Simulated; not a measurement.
# (YN)1(CdO)3 [001] superlattice, started as rocksalt type: phonons and vibrational spectra

How does (YN)1(CdO)3 [001] superlattice, started as rocksalt type vibrate, and is this structure a minimum?

Main program and level: unnamed code; DFT LDA, scalar-relativistic, plane waves, PAW.

The structure was built from a prototype and need not be the compound's stable phase.

## (1) Starting point

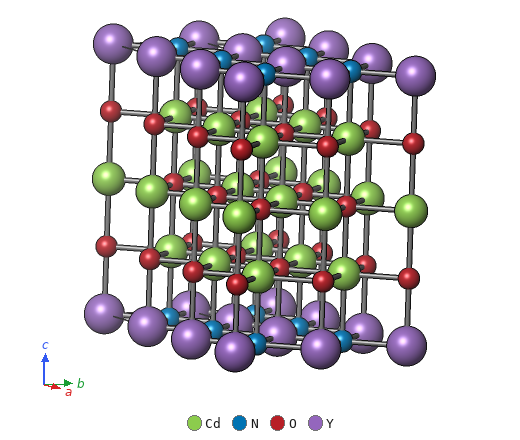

The cell as given, slightly off an axis (cadmium green, nitrogen blue, oxygen red, yttrium purple). 3×2×1 cells are drawn. Some periodic images of atoms are drawn too.

## (2) Relaxation

Harmonic phonons are second derivatives at a point where the forces vanish, and they are wanted at zero stress, so atoms and cell are relaxed first.

The input, input.yaml:

```yaml
crystal:
  lattice:
    - [2.37, 2.37, 0.0]
    - [-2.37, 2.37, 0.0]
    - [0.0, 0.0, 9.48]
  atoms:
    - { symbol: Cd, position: [0.5, 0.5, 0.25] }
    - { symbol: Cd, position: [0.0, 0.0, 0.5] }
    - { symbol: Cd, position: [0.5, 0.5, 0.75] }
    - { symbol: "N", position: [0.5, 0.5, 0.0] }
    - { symbol: O, position: [0.0, 0.0, 0.25] }
    - { symbol: O, position: [0.5, 0.5, 0.5] }
    - { symbol: O, position: [0.0, 0.0, 0.75] }
    - { symbol: "Y", position: [0.0, 0.0, 0.0] }
kpoints:
  mp_grid: { grid: [10, 10, 4] }
hamiltonian:
  xc: lda
scf:
  occupations: { method: gaussian, width: 0.1 }
output:
  forces: true
  stress: true
  eigenvalues: true
relax:
  adjacent_minimum: "off"
  f_tol: 0.005
  max_steps: 80
  cell: { stress_tol: 0.05 }
```

On the command line:

```bash
> dft run input.yaml --threads 8 --pin off --max-ram 14336MiB --backend cpu --events-out ev --progress --plain --runs-dir out
```

Numbers of over 12 decimals in the logs are rounded to 6 here.

Log:

```text
Engine: dft, aarch64-unknown-linux-gnu
Pseudopotentials: kind: paw
Pseudopotential: Cd, paw, valence charge 20, recommended cutoff 420 eV (normal), Cd.paw
Pseudopotential: N, paw, valence charge 5, recommended cutoff 420 eV (normal), N.paw
Pseudopotential: O, paw, valence charge 6, recommended cutoff 420 eV (normal), O.paw
Pseudopotential: Y, paw, valence charge 11, recommended cutoff 420 eV (normal), Y.paw
Functional definition: SPW92
  exchange = slater_x
  correlation = pw_c
Crystal: 8 atoms, lattice volume = 106.496 Å³
Basis set: ecut = 420 eV, 2111 PW (Γ)
Bands: 57, of which v1, the nominal top of the filled ones, is band 47 counted from 1 (46 counted from 0)
Symmetry: 16 space group operations
Space group: P4/mmm (ITA 123), of the structure as read, at distance tolerance 4.7e-5 Å
k-points: 63 of 400
Non-local potential: Cd, projectors of the file, l = 0: 3, l = 1: 2, l = 2: 2, l = 3: 1
Non-local potential: N, projectors of the file, l = 0: 2, l = 1: 2, l = 2: 1
Non-local potential: O, projectors of the file, l = 0: 2, l = 1: 2, l = 2: 1
Non-local potential: Y, projectors of the file, l = 0: 3, l = 1: 2, l = 2: 2, l = 3: 1
PAW form: soft (Blöchl's): semilocal exchange-correlation on the pseudo side does not see the compensation charge
PAW frozen core: Cd, regenerated for the run's functional, and the local potential with it (the file was generated under x = pbe(κ = 0.804, μ = 0.219515), c = pbe(β = 0.066725))
PAW frozen core: N, regenerated for the run's functional, and the local potential with it (the file was generated under x = pbe(κ = 0.804, μ = 0.219515), c = pbe(β = 0.066725))
PAW frozen core: O, regenerated for the run's functional, and the local potential with it (the file was generated under x = pbe(κ = 0.804, μ = 0.219515), c = pbe(β = 0.066725))
PAW frozen core: Y, regenerated for the run's functional, and the local potential with it (the file was generated under x = pbe(κ = 0.804, μ = 0.219515), c = pbe(β = 0.066725))
PAW one-centre angular grid: Cd, 590 points (default); XC on 64 Gauss nodes
PAW one-centre angular grid: N, 110 points (default); XC on 64 Gauss nodes
PAW one-centre angular grid: O, 110 points (default); XC on 64 Gauss nodes
PAW one-centre angular grid: Y, 590 points (default); XC on 64 Gauss nodes
Initial density: superposition of atomic densities (neutral atoms: chi_scale 0, normalization atom), corrected by the library's trained network
Initial wavefunctions: pseudopotential atomic-orbital guess
Functional: x = slater, c = lda
SCF iter   1: F=—  HF=-30141.675172 eV  |F-HF|=—  |Δ(HF+E_count)|=         —  Δρ=1.82e-2  dr2=3.25e-1  ethr=1.77e-3  ⟨swp⟩=5.9  Hψ=12186  notcnv=0  defer=28
preconditioner: auto → Resta (q_TF=auto, 2.672 Å⁻¹)  ε∞=5.9  [insulator: Δε(μ)=0.126 eV  Ē_g=13.343 eV  σ=0.100 eV  W_gap=0.63  n_scr=32 (ndim 8)  ℏωp=29.7 eV  f_vac=0.000  D(μ)=0.20/eV (n_scr^D=0)  ε∞_Penn≈5.9]
SCF iter   2: F=—  HF=-30141.604138 eV  |F-HF|=—  |Δ(HF+E_count)|=   7.10e-2  Δρ=7.16e-3  dr2=5.80e-2  ethr=3.45e-4  ⟨swp⟩=2.5  Hψ=5525  notcnv=0  defer=153
SCF iter   3: F=—  HF=-30141.589872 eV  |F-HF|=—  |Δ(HF+E_count)|=   1.43e-2  Δρ=1.46e-3  dr2=1.70e-3  ethr=6.17e-5  ⟨swp⟩=2.1  Hψ=4436  notcnv=0  defer=153
SCF iter   4: F=—  HF=-30141.589389 eV  |F-HF|=—  |Δ(HF+E_count)|=   4.84e-4  Δρ=3.28e-4  dr2=1.27e-4  ethr=1.80e-6  ⟨swp⟩=2.3  Hψ=4738  notcnv=0  defer=153
SCF iter   5: F=—  HF=-30141.589356 eV  |F-HF|=—  |Δ(HF+E_count)|=   3.24e-5  Δρ=8.37e-5  dr2=5.00e-6  ethr=1.35e-7  ⟨swp⟩=2.1  Hψ=4971  notcnv=0  defer=153
SCF iter   6: F=—  HF=-30141.589373 eV  |F-HF|=—  |Δ(HF+E_count)|=   1.64e-5  Δρ=1.14e-5  dr2=2.09e-7  ethr=5.32e-9  ⟨swp⟩=2.7  Hψ=5834  notcnv=0  defer=153
SCF iter   7: F=-30141.589373 eV  HF=-30141.589373 eV  |F-HF|=1.24e-8  |Δ(HF+E_count)|=   1.78e-8  Δρ=2.94e-6  dr2=1.78e-8  ethr=1.06e-10  ⟨swp⟩=9.2  Hψ=12666  notcnv=0
SCF 1 converged in 7 iterations: F = -30141.589373 eV  dr2 = 1.78e-8
  greatest PAW one-centre occupation: 1.000 electrons in one spin orbital (limit 2), on the Cd atom at site 2 (counted from 0), in its partial waves of l = 0
relax step   1: F+E_penalty+E_count = -30141.58937258 eV  Δ(F+E_penalty+E_count) = +0.000e0 eV  max|allowed force component| = 5.344e-2 eV/Å  Δτ_max = 0.0000 Å  P = -5.244 GPa  Ω = 106.496 Å³  (7 SCF iters, dr2 threshold 1.00e-7 eV, accepted)
Crystal: 8 atoms, lattice volume = 101.159 Å³
Basis set: ecut = 420 eV, 2007 PW (Γ)
Initial density: handed on by an earlier stage of this run
Initial wavefunctions: those handed on with the density
iter 1 solved again at ethr=2.01e-4 eV; its pass at ethr=3.10e-3 eV (dr2=1.89e-1 eV) is discarded
SCF iter   1: F=—  HF=-30141.743313 eV  |F-HF|=—  |Δ(HF+E_count)|=         —  Δρ=7.58e-3  dr2=1.90e-1  ethr=2.01e-4  ⟨swp⟩=1.3  Hψ=15615  notcnv=0
preconditioner: auto → Resta (q_TF=auto, 2.695 Å⁻¹)  ε∞=5.9  [insulator: Δε(μ)=0.385 eV  Ē_g=13.689 eV  σ=0.100 eV  W_gap=0.76  n_scr=30 (ndim 8)  ℏωp=30.4 eV  f_vac=0.000  D(μ)=0.13/eV (n_scr^D=0)  ε∞_Penn≈5.9]
SCF iter   2: F=—  HF=-30141.716487 eV  |F-HF|=—  |Δ(HF+E_count)|=   2.68e-2  Δρ=3.59e-3  dr2=7.14e-2  ethr=2.01e-4  ⟨swp⟩=1.6  Hψ=3701  notcnv=0
SCF iter   3: F=—  HF=-30141.701095 eV  |F-HF|=—  |Δ(HF+E_count)|=   1.54e-2  Δρ=8.36e-4  dr2=1.99e-3  ethr=7.60e-5  ⟨swp⟩=1.5  Hψ=4251  notcnv=0  defer=30
SCF iter   4: F=—  HF=-30141.700570 eV  |F-HF|=—  |Δ(HF+E_count)|=   5.25e-4  Δρ=2.91e-4  dr2=1.06e-4  ethr=2.12e-6  ⟨swp⟩=2.0  Hψ=5202  notcnv=0  defer=30
SCF iter   5: F=—  HF=-30141.700561 eV  |F-HF|=—  |Δ(HF+E_count)|=   9.04e-6  Δρ=1.20e-4  dr2=1.06e-5  ethr=1.13e-7  ⟨swp⟩=2.0  Hψ=6176  notcnv=0  defer=30
SCF iter   6: F=-30141.700557 eV  HF=-30141.700557 eV  |F-HF|=1.74e-7  |Δ(HF+E_count)|=   3.48e-6  Δρ=2.24e-5  dr2=4.27e-7  ethr=8.51e-10  ⟨swp⟩=7.9  Hψ=16058  notcnv=0
SCF 2 converged in 6 iterations: F = -30141.700557 eV  dr2 = 4.27e-7
relax step   2: F+E_penalty+E_count = -30141.70055717 eV  Δ(F+E_penalty+E_count) = -1.112e-1 eV  max|allowed force component| = 1.866e-1 eV/Å  Δτ_max = 0.0062 Å  P = +3.002 GPa  Ω = 101.159 Å³  energy of the carried Pulay correction = +2.005e-2 eV  (6 SCF iters, dr2 threshold 8.00e-7 eV, accepted)
Crystal: 8 atoms, lattice volume = 102.390 Å³
Basis set: ecut = 420 eV, 2023 PW (Γ)
iter 1 solved again at ethr=1.46e-5 eV; its pass at ethr=3.10e-3 eV (dr2=1.37e-2 eV) is discarded
SCF iter   1: F=—  HF=-30141.728729 eV  |F-HF|=—  |Δ(HF+E_count)|=         —  Δρ=2.56e-3  dr2=1.40e-2  ethr=1.46e-5  ⟨swp⟩=2.0  Hψ=15426  notcnv=0
[...]
relax step   4: F+E_penalty+E_count = -30141.74078077 eV  Δ(F+E_penalty+E_count) = -1.499e-2 eV  max|allowed force component| = 5.111e-2 eV/Å  Δτ_max = 0.0136 Å  P = +0.028 GPa  Ω = 102.935 Å³  energy of the carried Pulay correction = +1.326e-2 eV  (8 SCF iters, dr2 threshold 8.00e-7 eV, accepted)
[...]
relax step   5: F+E_penalty+E_count = -30141.74138491 eV  Δ(F+E_penalty+E_count) = -6.041e-4 eV  max|allowed force component| = 1.033e-2 eV/Å  Δτ_max = 0.0021 Å  P = +0.001 GPa  Ω = 103.007 Å³  energy of the carried Pulay correction = +1.299e-2 eV  (6 SCF iters, dr2 threshold 4.99e-7 eV, accepted)
[...]
relax step   6: F+E_penalty+E_count = -30141.74138844 eV  Δ(F+E_penalty+E_count) = -3.523e-6 eV  max|allowed force component| = 9.163e-3 eV/Å  Δτ_max = 0.0017 Å  P = +0.003 GPa  Ω = 103.008 Å³  energy of the carried Pulay correction = +1.299e-2 eV  (6 SCF iters, dr2 threshold 6.67e-9 eV, accepted)
[...]
relax step   7: F+E_penalty+E_count = -30141.74138559 eV  Δ(F+E_penalty+E_count) = +2.850e-6 eV  max|allowed force component| = 4.044e-4 eV/Å  Δτ_max = 0.0008 Å  P = -0.001 GPa  Ω = 103.010 Å³  energy of the carried Pulay correction = +1.298e-2 eV  (6 SCF iters, dr2 threshold 5.25e-9 eV, accepted)
[...]
relax step   8: F+E_penalty+E_count = -30141.73362854 eV  Δ(F+E_penalty+E_count) = +7.757e-3 eV  max|allowed force component| = 1.114e-3 eV/Å  Δτ_max = 0.0000 Å  P = -0.122 GPa  Ω = 103.010 Å³  stress off target by 3.11e-1 GPa  SCF on the basis re-selected at this cell (its energy is not comparable with the rows above)  (6 SCF iters)
[...]
relax step   9: F+E_penalty+E_count = -30141.73393978 eV  Δ(F+E_penalty+E_count) = -3.112e-4 eV  max|allowed force component| = 2.292e-3 eV/Å  Δτ_max = 0.0004 Å  P = -0.003 GPa  Ω = 102.958 Å³  energy of the carried Pulay correction = +1.780e-4 eV  (6 SCF iters, dr2 threshold 2.42e-7 eV, accepted)
iter 1 solved again at ethr=3.33e-8 eV; its pass at ethr=3.10e-3 eV (dr2=3.13e-5 eV) is discarded
SCF iter   1: F=—  HF=-30141.733751 eV  |F-HF|=—  |Δ(HF+E_count)|=         —  Δρ=9.80e-6  dr2=1.30e-8  ethr=3.33e-8  ⟨swp⟩=3.3  Hψ=21212  notcnv=0
preconditioner: auto → Resta (q_TF=auto, 2.687 Å⁻¹)  ε∞=5.9  [insulator: Δε(μ)=0.149 eV  Ē_g=13.641 eV  σ=0.100 eV  W_gap=0.70  n_scr=30 (ndim 8)  ℏωp=30.2 eV  f_vac=0.000  D(μ)=0.20/eV (n_scr^D=0)  ε∞_Penn≈5.9]
SCF iter   2: F=—  HF=-30141.733755 eV  |F-HF|=—  |Δ(HF+E_count)|=   4.31e-6  Δρ=5.01e-6  dr2=3.12e-9  ethr=1.38e-11  ⟨swp⟩=2.8  Hψ=6432  notcnv=0
SCF iter   3: F=—  HF=-30141.733755 eV  |F-HF|=—  |Δ(HF+E_count)|=   3.35e-9  Δρ=5.91e-7  dr2=8.80e-11  ethr=3.32e-12  ⟨swp⟩=1.9  Hψ=3800  notcnv=0
iter 4 did not close the SCF: its close was put off for the readings that it lacked (scf_convergence_deferred on its scf_iter line)
SCF iter   4: F=-30141.733755 eV  HF=-30141.733755 eV  |F-HF|=0.00e0  |Δ(HF+E_count)|=  4.00e-11  Δρ=9.09e-8  dr2=1.18e-11  ethr=1.00e-12  ⟨swp⟩=1.0  Hψ=3591  notcnv=0
iter 5 did not close the SCF: its close was put off for the readings that it lacked (scf_convergence_deferred on its scf_iter line)
SCF iter   5: F=-30141.733755 eV  HF=-30141.733755 eV  |F-HF|=1.09e-11  |Δ(HF+E_count)|=  7.28e-12  Δρ=3.28e-8  dr2=1.66e-12  ethr=1.00e-12  ⟨swp⟩=1.0  Hψ=3591  notcnv=0
iter 6 did not close the SCF: its close was put off for the readings that it lacked (scf_convergence_deferred on its scf_iter line)
SCF iter   6: F=-30141.733755 eV  HF=-30141.733755 eV  |F-HF|=3.64e-12  |Δ(HF+E_count)|=  3.64e-12  Δρ=1.41e-8  dr2=1.88e-13  ethr=1.00e-12  ⟨swp⟩=1.0  Hψ=3591  notcnv=0
iter 7 did not close the SCF: its close was put off for the readings that it lacked (scf_convergence_deferred on its scf_iter line)
SCF iter   7: F=-30141.733755 eV  HF=-30141.733755 eV  |F-HF|=1.46e-11  |Δ(HF+E_count)|=  1.09e-11  Δρ=2.84e-9  dr2=1.25e-14  ethr=1.00e-12  ⟨swp⟩=1.0  Hψ=3591  notcnv=0
SCF iter   8: F=-30141.733755 eV  HF=-30141.733755 eV  |F-HF|=7.28e-12  |Δ(HF+E_count)|=    0.00e0  Δρ=7.67e-10  dr2=6.93e-16  ethr=1.00e-12  ⟨swp⟩=1.0  Hψ=7454  notcnv=0
SCF 10 converged in 8 iterations: F = -30141.733755 eV  dr2 = 6.93e-16
relax step  10: F+E_penalty+E_count = -30141.73375503 eV  Δ(F+E_penalty+E_count) = +1.848e-4 eV  max|allowed force component| = 2.336e-3 eV/Å  Δτ_max = 0.0000 Å  P = -0.005 GPa  Ω = 102.958 Å³  stress off target by 1.60e-2 GPa  SCF on the basis re-selected at this cell (its energy is not comparable with the rows above)  (8 SCF iters)
basis re-selected at this cell: Δ(F+E_penalty+E_count) = +1.848e-4 eV, ΔP = -0.002 GPa vs the last step (what re-selecting the basis moved, of the pressure what is left beyond the Pulay correction that the steps carried, after the strain that the cell walked since its last selection, with what the two solves' SCF thresholds leave and, on support functions, any second-order correction that the steps lacked; it is no m [...]
SCF converged after 8 iterations
Free energy (F): -30141.733755 eV
Harris-Foulkes:  -30141.733755 eV  (|F-HF|=7.28e-12)
Internal energy: -30141.732736 eV  (E = F + TS)
E sigma→0 (E₀):  -30141.733246 eV
Entropy (-TS):   -0.001019 eV (-0.127 meV/atom)
Fermi energy:    13.421715 eV
--- Per-component energies (eV) ---
  E_band       = -1087.802360
  E_kinetic    = 2478.061700
  E_local      = -10623.336180  (includes V_loc(G=0)·N_el)
  E_nonlocal   = 378.949487
  E_hartree    = 4859.119657
  E_xc         = -977.975569
  E_vxc        = -1221.997935  (∫ρ·V_xc dr)
  E_paw        = -15129.802329  (= ΣΔE_a)
  E_vpaw       = -1817.726166  (= ΣTr[D̂ρ^β])
  E_aug_tail   = 0.007418  (compensation charges beyond the density's cutoff)
  E_ewald      = -11129.757022
  E_core_change = 3.000101  (= ΣΔE_core)
  E_smearing   = -0.001019  (= −TS)
  E_closure    = -0.000000  (closes the sum)
  Σ components = -30141.733755   (vs F -30141.733755, Δ=0.00e0)
--- Forces (eV/Å), atoms counted from 1 ---
  atom   1  Cd     0.00000000     0.00000000     0.00018508
  atom   2  Cd     0.00000000     0.00000000     0.00000000
  atom   3  Cd     0.00000000     0.00000000    -0.00018508
  atom   4  N     -0.00000000    -0.00000000     0.00000000
  atom   5  O      0.00000000     0.00000000     0.00233553
  atom   6  O      0.00000000     0.00000000     0.00000000
  atom   7  O      0.00000000     0.00000000    -0.00233553
  atom   8  Y     -0.00000000    -0.00000000     0.00000000
  max |Σ_I F_I| component: 4.34e-19 eV/Å
--- Stress (GPa, compression-positive) ---
        0.001195      -0.000000       0.000000
        0.000000       0.001195       0.000000
        0.000000       0.000000      -0.015978
  P = ⅓ Tr σ = -0.0045 GPa (-0.045 kbar)
--- Band table (eV; the first three rows and the last of 63) ---
  k-point 0: bands = [... 43 lower, 11.1776, 11.4227, 12.9781, 13.3590, 13.3590, 14.6483, 16.3270, 17.3135, ... 6 higher]
  k-point 1: bands = [... 43 lower, 11.1606, 11.1606, 13.3565, 13.3565, 13.7249, 14.6483, 16.0052, 17.3182, ... 6 higher]
  k-point 2: bands = [... 43 lower, 11.1405, 11.1405, 13.3543, 13.3543, 14.6483, 14.8704, 15.0637, 17.4380, ... 6 higher]
  k-point 62: bands = [... 43 lower, 10.8582, 11.3558, 12.7834, 12.7834, 16.7047, 16.7047, 17.4831, 17.7727, ... 6 higher]
--- Relaxed structure (8 steps of the walk, 8 accepted, 2 SCFs on fresh bases) ---
  F+E_penalty+E_count = -30141.73375503 eV   max|allowed force component| = 2.336e-3 eV/Å   (the final SCF, on the basis selected at the relaxed cell)
  cell:  # Å, volume = 102.9579 Å³
    - [2.385568, 2.385568, 0.0]
    - [-2.385568, 2.385568, 0.0]
    - [0.0, 0.0, 9.045783]
  atoms:
    - { symbol: Cd, position: [0.5, 0.5, 0.251186] }
    - { symbol: Cd, position: [0, 0, 0.500000] }
    - { symbol: Cd, position: [0.5, 0.5, 0.748814] }
    - { symbol: N, position: [0.5, 0.5, 0] }
    - { symbol: O, position: [0, 0, 0.252950] }
    - { symbol: O, position: [0.5, 0.5, 0.500000] }
    - { symbol: O, position: [0, 0, 0.747050] }
    - { symbol: Y, position: [0, 0, 0] }
```

It took 28 s on 8 threads of Arm Neoverse V1, shared host; peak memory 0.76 GiB; 3.5 min of CPU time.

The steps of the relaxation:

```csv
step,energy less that of the first step (eV),largest force component (eV/Å),pressure (GPa),volume (Å³)
1,0.0000,0.0534,-5.24,106.50
2,-0.1112,0.1866,3.00,101.16
3,-0.1364,0.0612,0.82,102.39
4,-0.1514,0.0511,0.03,102.93
5,-0.1520,0.0103,0.00,103.01
6,-0.1520,0.0092,0.00,103.01
7,-0.1520,0.0004,0.00,103.01
8*,-0.1443,0.0011,-0.12,103.01
9,-0.1446,0.0023,0.00,102.96
10*,-0.1444,0.0023,0.00,102.96
```

Relaxation steps marked * repeat the geometry before them on a plane-wave basis chosen anew for their cell, so energy and pressure can jump there.

The run keeps the 16 symmetry operations that it works with, so distortions that break them were not tested.

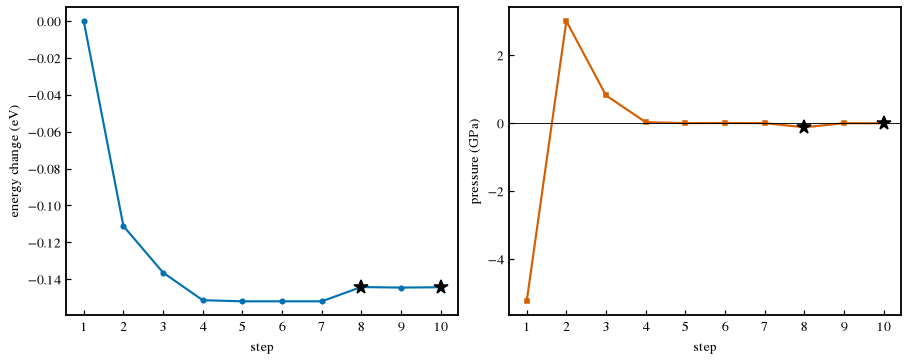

Energy and pressure along the relaxation. Stars mark steps on a basis chosen anew.

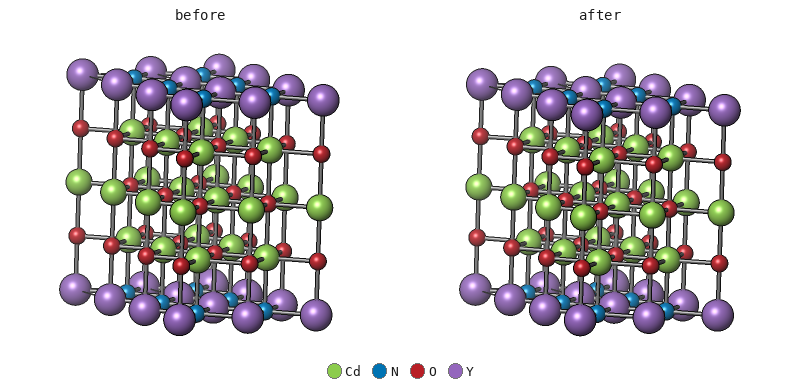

Before and after, at one scale.

```csv
"conventional cell, symmetrised",before,after,change
a (Å),3.352,3.374,+0.7 %
b (Å),3.352,3.374,+0.7 %
c (Å),9.480,9.046,-4.6 %
volume (Å³/atom),13.31,12.87,-3.3 %
```

The atoms that moved most (Å, as changes of fractional coordinates times the final cell):

```csv
atom,dx,dy,dz,length
O7,0.000,0.000,-0.027,0.027
O5,0.000,0.000,0.027,0.027
Cd3,0.000,0.000,-0.011,0.011
Cd1,0.000,0.000,0.011,0.011
```

This step gave:

* pressure: -0.004530 GPa
* volume per atom: 12.87 Å³
* gap on the k-mesh: 0 eV

In this step the volume went from 13.31 to 12.87 Å³/atom.

## (3) Tight relaxation

Phonons need a cell at rest on their own settings, so the relaxation is repeated with tight tolerances on forces and stress, using the mesh and the filling of the phonon run that follows.

The input, input.yaml:

```yaml
crystal:
  lattice:
    - [2.3855680165, 2.3855680165, 0.0]
    - [-2.3855680165, 2.3855680165, 0.0]
    - [0.0, 0.0, 9.0457834973]
  atoms:
    - { symbol: Cd, position: [0.5, 0.5, 0.2511863308] }
    - { symbol: Cd, position: [0.0, 0.0, 0.5] }
    - { symbol: Cd, position: [0.5, 0.5, 0.7488136692] }
    - { symbol: "N", position: [0.5, 0.5, 0.0] }
    - { symbol: O, position: [0.0, 0.0, 0.2529496842] }
    - { symbol: O, position: [0.5, 0.5, 0.5] }
    - { symbol: O, position: [0.0, 0.0, 0.7470503158] }
    - { symbol: "Y", position: [0.0, 0.0, 0.0] }
kpoints:
  mp_grid: { grid: [12, 12, 4] }
hamiltonian:
  xc: lda
scf:
  occupations: { method: methfessel_paxton, width: 0.15 }
output:
  forces: true
  stress: true
  eigenvalues: true
relax:
  adjacent_minimum: "off"
  f_tol: 0.001
  max_steps: 60
  cell: { stress_tol: 0.01 }
```

Log:

```text
[...]
Crystal: 8 atoms, lattice volume = 102.958 Å³
Basis set: ecut = 420 eV, 1999 PW (Γ)
Bands: 57, of which v1, the nominal top of the filled ones, is band 47 counted from 1 (46 counted from 0)
Symmetry: 16 space group operations
[...]
k-points: 84 of 576
[...]
cell:  # Å, volume = 102.9573 Å³
    - [2.385427, 2.385427, 0.0]
    - [-2.385427, 2.385427, 0.0]
    - [0.0, 0.0, 9.046802]
  atoms:
    - { symbol: Cd, position: [0.5, 0.5, 0.251230] }
    - { symbol: Cd, position: [0, 0, 0.5] }
    - { symbol: Cd, position: [0.5, 0.5, 0.748770] }
    - { symbol: N, position: [0.5, 0.5, 0] }
    - { symbol: O, position: [0, 0, 0.252938] }
    - { symbol: O, position: [0.5, 0.5, 0.5] }
    - { symbol: O, position: [0, 0, 0.747062] }
    - { symbol: Y, position: [0, 0, 0] }
[key lines of the parts left out:]
SCF converged after 6 iterations
Free energy (F): -30141.733315 eV
Fermi energy:    13.362673 eV
P = ⅓ Tr σ = 0.0011 GPa (0.011 kbar)
```

Run time: 21 s. Hardware: 8 threads; peak memory 0.81 GiB; 2.7 min of CPU time.

Little changed from the start: no atom moved by 0.005 Å and no cell edge by 0.1 %.

This step gave:

```yaml
pressure: 0.001147 GPa
```

The largest force component left is 0.39 meV/Å and the pressure is 0.001 GPa, within the tolerances set. The cell now holds 12.87 Å³/atom.

(Part 1 of 2 ends here.)

[Logs are printed without paths, hosts, clocks, repeated set-up lines and the standing remarks that a program may print on its own settings, such as how far it seeks lower states.]

[Hosts, paths, dates, database ids (printed as entryN), source tags and the programs' standing remarks are cut or masked in the printed files.]
